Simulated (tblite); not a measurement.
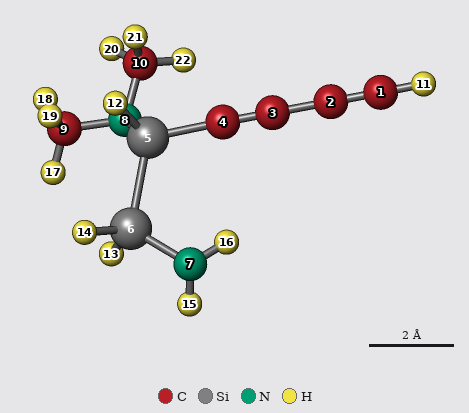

The starting structure (ball-and-stick view, seen at a tilt; atoms are numbered from 1 in the order of the input).

# Run report: C$_{6}$H$_{12}$N$_{2}$Si$_{2}$, geometry relaxation (part 1 of 3)

System: C$_{6}$H$_{12}$N$_{2}$Si$_{2}$.
Method: GFN2-xTB geometry optimisation, gas phase (tblite 0.8.0).

It belongs to a series of runs on one base structure; here: H on Si replaced by NMe2.

Log
```
step      E/eV     max force
  0    -765.13758    2.363
  1    -765.36966    2.592
  2    -765.43035    3.709
  3    -765.55664    0.831
  4    -765.60309    0.937
  5    -765.63617    2.839
  6    -765.69306    0.588
  7    -765.73113    0.853
  8    -765.78795    1.388
  9    -765.83094    1.026
 10    -765.87072    0.503
 11    -765.89376    0.373
 12    -765.91070    0.526
 13    -765.92602    0.404
 14    -765.93826    0.290
 15    -765.94942    0.231
 16    -765.95954    0.320
 17    -765.96876    0.235
 18    -765.97739    0.255
 19    -765.98445    0.201
 20    -765.98920    0.212
 21    -765.99408    0.172
 22    -766.00050    0.254
 23    -766.00853    0.288
 24    -766.01597    0.259
 25    -766.02130    0.167
 26    -766.02500    0.129
 27    -766.02930    0.214
 28    -766.03621    0.284
 29    -766.04484    0.278
 30    -766.05227    0.216
 31    -766.05781    0.203
 32    -766.06306    0.277
 33    -766.06952    0.311
 34    -766.07750    0.259
 35    -766.08448    0.321
 36    -766.08933    0.198
 37    -766.09616    0.255
 38    -766.10432    0.299
 39    -766.11334    0.261
 40    -766.12232    0.186
 41    -766.13039    0.189
 42    -766.13604    0.179
 43    -766.13736    0.278
 44    -766.14219    0.140
 45    -766.14426    0.088
 46    -766.14683    0.093
 47    -766.14837    0.107
 48    -766.15084    0.096
 49    -766.15295    0.082
 50    -766.15459    0.080
 51    -766.15571    0.089
 52    -766.15655    0.059
 53    -766.15727    0.063
 54    -766.15800    0.064
 55    -766.15883    0.070
 56    -766.15961    0.060
 57    -766.16046    0.064
 58    -766.16152    0.097
 59    -766.16269    0.105
 60    -766.16368    0.075
 61    -766.16428    0.051
 62    -766.16467    0.044
 63    -766.16506    0.065
 64    -766.16551    0.069
 65    -766.16596    0.044
 66    -766.16630    0.040
 67    -766.16658    0.039
 68    -766.16690    0.050
 69    -766.16735    0.049
 70    -766.16789    0.057
 71    -766.16843    0.065
 72    -766.16890    0.056
 73    -766.16929    0.049
 74    -766.16961    0.041
 75    -766.16992    0.042
 76    -766.17028    0.041
 77    -766.17076    0.054
 78    -766.17134    0.052
 79    -766.17189    0.047
 80    -766.17231    0.047
 81    -766.17265    0.037
 82    -766.17293    0.032
 83    -766.17319    0.030
 84    -766.17346    0.039
 85    -766.17376    0.047
 86    -766.17407    0.048
 87    -766.17434    0.032
 88    -766.17455    0.030
 89    -766.17472    0.024
 90    -766.17489    0.028
 91    -766.17505    0.025
 92    -766.17518    0.023
 93    -766.17530    0.027
 94    -766.17543    0.029
 95    -766.17557    0.030
 96    -766.17570    0.022
 97    -766.17580    0.017
 98    -766.17590    0.017
 99    -766.17601    0.023
100    -766.17612    0.024
101    -766.17624    0.025
102    -766.17637    0.022
103    -766.17653    0.024
104    -766.17670    0.028
105    -766.17686    0.081
106    -766.17702    0.076
107    -766.17719    0.037
108    -766.17749    0.109
109    -766.17774    0.103
110    -766.17797    0.091
111    -766.17826    0.027
112    -766.17832    0.025
113    -766.17843    0.022
114    -766.17869    0.028
115    -766.17890    0.038
116    -766.17923    0.036
117    -766.17951    0.032
118    -766.17976    0.032
119    -766.17999    0.037
120    -766.18024    0.043
121    -766.18048    0.032
122    -766.18068    0.033
123    -766.18086    0.031
124    -766.18108    0.039
125    -766.18134    0.045
126    -766.18160    0.036
127    -766.18180    0.030
128    -766.18197    0.026
129    -766.18212    0.025
130    -766.18228    0.027
131    -766.18248    0.029
132    -766.18272    0.033
133    -766.18299    0.036
134    -766.18325    0.039
135    -766.18346    0.032
136    -766.18366    0.029
137    -766.18385    0.034
138    -766.18409    0.029
139    -766.18431    0.027
140    -766.18443    0.029
141    -766.18458    0.033
142    -766.18471    0.030
143    -766.18483    0.026
144    -766.18494    0.022
145    -766.18506    0.024
146    -766.18517    0.031
147    -766.18526    0.026
148    -766.18534    0.022
149    -766.18543    0.032
150    -766.18557    0.039
151    -766.18580    0.045
152    -766.18609    0.041
153    -766.18639    0.037
154    -766.18663    0.036
155    -766.18679    0.037
156    -766.18691    0.028
157    -766.18705    0.034
158    -766.18720    0.032
159    -766.18734    0.024
160    -766.18745    0.027
161    -766.18755    0.020
162    -766.18764    0.024
163    -766.18775    0.020
164    -766.18785    0.025
165    -766.18794    0.021
166    -766.18799    0.013
167    -766.18803    0.017
168    -766.18806    0.015
169    -766.18809    0.011
170    -766.18812    0.013
171    -766.18815    0.015
172    -766.18818    0.020
173    -766.18823    0.025
174    -766.18828    0.020
175    -766.18833    0.015
176    -766.18837    0.012
177    -766.18841    0.015
178    -766.18846    0.017
179    -766.18850    0.013
180    -766.18853    0.012
181    -766.18857    0.013
182    -766.18861    0.016
183    -766.18867    0.018
184    -766.18873    0.019
185    -766.18881    0.023
186    -766.18888    0.022
187    -766.18894    0.017
188    -766.18898    0.011
189    -766.18900    0.006
```

Trajectory as extended XYZ (Å, eV, eV/Å), 22 of the 190 frames kept, from step=0 to step=189
```
22
Properties=species:S:1:pos:R:3:forces:R:3 step=0 energy=-765.13758
C     5.0303    1.4856   -0.0863   -1.4670  -0.4050   0.1380
C     3.8675    1.1502    0.0391   -0.8910  -0.3600   0.2220
C     2.5223    0.7329    0.2337    2.2300   0.7010  -0.3430
C     1.3717    0.3837    0.3877    0.4640   0.3270   0.0560
Si   -0.3420   -0.1999    0.6566    0.0150   0.4880  -0.6720
Si   -0.6029   -2.3298    0.0343    0.9090  -1.1280   0.0710
N     0.9814   -3.1655   -0.1356   -1.3420   0.7410  -0.8720
N    -1.3802    0.7829   -0.4011    0.5430  -0.8300   0.4390
C    -2.7499    0.3725   -0.0956    0.2490   0.5760   1.2620
C    -1.1569    2.1871   -0.1586   -0.2380   0.6160  -0.2890
H     6.0249    1.7917   -0.2138   -0.0160  -0.0040  -0.0040
H    -0.7989    0.0141    2.0413    0.2470   0.1780   0.1920
H    -1.4217   -2.4137   -1.1688   -0.0800  -0.2130  -0.2440
H    -1.3541   -2.9845    1.1106    0.0420  -0.3110  -0.0690
H     0.8500   -3.8396   -0.9208    0.8070   0.7640   0.9060
H     1.7271   -2.4690   -0.3224   -0.5380  -1.0340  -0.1000
H    -3.0351   -0.5433   -0.6176    0.0330   0.4390  -0.0840
H    -3.4192    1.2340   -0.2698    0.0250  -0.7270  -0.1970
H    -2.7626    0.1595    1.0127   -0.8670   0.1040  -0.7860
H    -2.0573    2.7297   -0.4924    0.3390   0.0870   0.2050
H    -0.9996    2.3516    0.9229   -0.0100   0.5460  -0.4510
H    -0.3053    2.5891   -0.7593   -0.4520  -0.5560   0.6210
22
Properties=species:S:1:pos:R:3:forces:R:3 step=9 energy=-765.83094
C     5.0101    1.4853   -0.0931   -0.4530  -0.1540   0.0660
C     3.8601    1.1313    0.0571    0.9660   0.3180  -0.1350
C     2.5743    0.7513    0.2245    0.2560   0.0790  -0.0110
C     1.4134    0.4667    0.4084   -0.4700  -0.1620  -0.0220
Si   -0.2901   -0.2006    0.6303    0.1580  -0.2040  -0.1630
Si   -0.6547   -2.3694    0.0174    0.0610  -0.2050  -0.1070
N     0.8829   -3.1019   -0.2433    0.1990  -0.0030  -0.0320
N    -1.3886    0.7945   -0.2648   -0.3660   0.3840   0.1270
C    -2.7646    0.3923   -0.0247   -0.0980   0.0070  -0.4620
C    -1.1777    2.2292   -0.1430   -0.0290  -0.1730   0.1290
H     6.0127    1.7879   -0.2149   -0.2200  -0.0700   0.0180
H    -0.6277    0.0556    2.0283    0.1470   0.0060   0.5610
H    -1.4537   -2.5029   -1.2174   -0.0600  -0.0750   0.0940
H    -1.3435   -3.1210    1.0989    0.1020   0.0390  -0.2480
H     0.9828   -3.8952   -0.8526   -0.1560  -0.1390   0.0580
H     1.7243   -2.5537   -0.3145   -0.0700   0.1240   0.0930
H    -2.9926   -0.4865   -0.6408    0.0830   0.0540   0.2700
H    -3.4396    1.1829   -0.3501   -0.0320   0.0600   0.0170
H    -2.9810    0.1691    1.0266   -0.0590   0.0250  -0.0650
H    -2.0475    2.7714   -0.5177    0.1380  -0.0110  -0.1380
H    -1.0187    2.5377    0.8994   -0.0390   0.0670  -0.0720
H    -0.2910    2.4954   -0.7172   -0.0590   0.0340   0.0220
22
Properties=species:S:1:pos:R:3:forces:R:3 step=18 energy=-765.97739
C     5.0191    1.4835   -0.0915    0.0310   0.0270  -0.0020
C     3.8699    1.1517    0.0626   -0.0150   0.0100  -0.0200
C     2.5745    0.7711    0.2284    0.0360  -0.0100  -0.0650
C     1.4085    0.4481    0.3317   -0.0470  -0.0050   0.0090
Si   -0.2894   -0.2098    0.6831   -0.0600  -0.0310  -0.2460
Si   -0.6447   -2.3739   -0.0367   -0.1320  -0.1680   0.0070
N     0.8903   -3.0892   -0.3064    0.0640   0.0420   0.0470
N    -1.4313    0.8307   -0.1131   -0.1300   0.0970   0.0230
C    -2.8234    0.4310   -0.0327   -0.0070  -0.0270  -0.0200
C    -1.1924    2.2597   -0.1158    0.0210  -0.0450   0.0300
H     6.0179    1.7840   -0.2245   -0.1060  -0.0440   0.0210
H    -0.3873   -0.0064    2.1468    0.0380  -0.0700   0.1540
H    -1.5082   -2.5962   -1.2193    0.0870   0.1210  -0.0020
H    -1.3059   -3.2034    0.9932    0.0050   0.0690   0.0320
H     1.0159   -3.9731   -0.7672   -0.0460   0.0330   0.0350
H     1.7380   -2.5547   -0.2957    0.0860   0.0330  -0.0560
H    -2.9671   -0.4853   -0.6093    0.0050   0.0190   0.0230
H    -3.4844    1.1976   -0.4442    0.1750  -0.0130  -0.0440
H    -3.1561    0.2299    0.9923   -0.0010   0.0810   0.0450
H    -2.0097    2.7922   -0.6081    0.0480  -0.1130   0.0090
H    -1.0703    2.6749    0.8923   -0.0860   0.0040  -0.0140
H    -0.2744    2.4569   -0.6690    0.0350  -0.0090   0.0340
22
Properties=species:S:1:pos:R:3:forces:R:3 step=27 energy=-766.02930
C     4.9866    1.4849   -0.0887    0.1300   0.0270  -0.0430
C     3.8343    1.1576    0.0360   -0.1490  -0.0700  -0.0450
C     2.5408    0.7635    0.1765    0.0190   0.0150  -0.0100
C     1.3790    0.4242    0.2731    0.0710   0.0620   0.0070
Si   -0.2929   -0.2456    0.6933   -0.0630   0.0860  -0.1850
Si   -0.6378   -2.3880   -0.0424   -0.0950  -0.0190  -0.0210
N     0.9241   -3.0637   -0.2641   -0.0380  -0.0600   0.0620
N    -1.4378    0.8277   -0.0417   -0.0640   0.0450   0.0070
C    -2.8359    0.4601   -0.0275    0.0030  -0.0110   0.0370
C    -1.1962    2.2517   -0.0907    0.0300  -0.0060  -0.0020
H     5.9892    1.7662   -0.2123   -0.0120   0.0190   0.0280
H    -0.2476   -0.1478    2.1693   -0.0680   0.0480   0.1630
H    -1.4735   -2.5444   -1.2569    0.0780  -0.0020   0.0610
H    -1.3076   -3.2076    0.9904    0.0330   0.0070  -0.1030
H     1.0162   -3.9672   -0.6910    0.0840  -0.0800  -0.0150
H     1.7683   -2.5275   -0.3588   -0.0760   0.0550  -0.0420
H    -2.9674   -0.4882   -0.5485   -0.0120  -0.0430   0.0390
H    -3.4248    1.2200   -0.5459    0.0250  -0.0720   0.0010
H    -3.2431    0.3499    0.9860    0.0040   0.0730  -0.0210
H    -1.9760    2.7427   -0.6800    0.0910  -0.0430   0.0220
H    -1.1701    2.7247    0.8992   -0.0410  -0.0490  -0.0180
H    -0.2381    2.4262   -0.5785    0.0500   0.0180   0.0780
22
Properties=species:S:1:pos:R:3:forces:R:3 step=36 energy=-766.08933
C     4.9721    1.4787   -0.1232    0.0880   0.0390  -0.0010
C     3.8177    1.1431   -0.0486   -0.1390  -0.0120   0.0120
C     2.5216    0.7602    0.0940   -0.0230  -0.0140   0.0170
C     1.3554    0.4560    0.2460    0.0770  -0.0540   0.0260
Si   -0.2906   -0.2592    0.7049   -0.1210   0.0360  -0.0720
Si   -0.6233   -2.4007   -0.0579   -0.1310  -0.0240   0.0010
N     0.9525   -3.0909   -0.1694   -0.0020   0.1220  -0.0860
N    -1.4438    0.8142   -0.0162    0.0390   0.0610  -0.0190
C    -2.8500    0.4812   -0.0123    0.0950   0.0150   0.0130
C    -1.1813    2.2339   -0.0550   -0.0030   0.0730   0.0200
H     5.9741    1.7799   -0.1790    0.0240  -0.0050  -0.0400
H    -0.2546   -0.1959    2.1910   -0.0090   0.0690   0.0120
H    -1.4047   -2.5054   -1.3111    0.0340  -0.0250   0.0260
H    -1.3253   -3.2418    0.9231   -0.0090  -0.0290  -0.0590
H     1.0774   -3.9901   -0.6070   -0.0280  -0.0010   0.0670
H     1.6820   -2.4665   -0.4733    0.1350  -0.0680  -0.0110
H    -2.9818   -0.5297   -0.3994   -0.0030  -0.0130   0.1020
H    -3.3863    1.1690   -0.6743    0.0070  -0.0690   0.1050
H    -3.3008    0.5323    0.9925    0.0480   0.0660  -0.1800
H    -1.8595    2.7156   -0.7654    0.0530  -0.0220   0.0250
H    -1.3044    2.7226    0.9198   -0.0880  -0.0410   0.0080
H    -0.1567    2.4130   -0.3824   -0.0400  -0.1030   0.0330
22
Properties=species:S:1:pos:R:3:forces:R:3 step=45 energy=-766.14426
C     4.9488    1.4811   -0.1554    0.0280   0.0290  -0.0130
C     3.7904    1.1513   -0.1164   -0.0450  -0.0320   0.0410
C     2.5001    0.7518    0.0321    0.0010  -0.0200   0.0590
C     1.3529    0.4089    0.2342   -0.0060  -0.0010   0.0210
Si   -0.3033   -0.2721    0.7161   -0.0510  -0.0420  -0.0190
Si   -0.6288   -2.3992   -0.0870   -0.0200  -0.0400  -0.0540
N     0.9732   -3.0311   -0.1634   -0.0200  -0.0360  -0.0110
N    -1.4378    0.8100   -0.0129    0.0180   0.0030  -0.0040
C    -2.8447    0.5032   -0.0040    0.0260   0.0340   0.0220
C    -1.1732    2.2256   -0.0080   -0.0100   0.0170  -0.0040
H     5.9521    1.7820   -0.1899    0.0120   0.0050  -0.0550
H    -0.2751   -0.1792    2.2016    0.0240   0.0200  -0.0060
H    -1.3492   -2.5049   -1.3734   -0.0270   0.0290  -0.0260
H    -1.3559   -3.3170    0.8057    0.0680   0.0520   0.0010
H     1.1012   -3.9913   -0.4386    0.0170  -0.0300   0.0180
H     1.6923   -2.4649   -0.5845    0.0140  -0.0030   0.0310
H    -2.9839   -0.5643   -0.1716   -0.0470   0.0490  -0.0030
H    -3.3511    1.0653   -0.7955    0.0310  -0.0820  -0.0110
H    -3.3217    0.7720    0.9489    0.0110  -0.0010  -0.0060
H    -1.6976    2.7087   -0.8380    0.0120  -0.0230   0.0130
H    -1.4958    2.7052    0.9252    0.0010   0.0020  -0.0140
H    -0.1030    2.3782   -0.1284   -0.0370   0.0700   0.0220
```

Timing: the GFN2-xTB geometry optimisation behind this (22 atoms in its input) took 3.7 s of wall time on one thread of Arm Neoverse N1, with a peak memory of 0.18 GiB. The host was shared, so the time is rough.
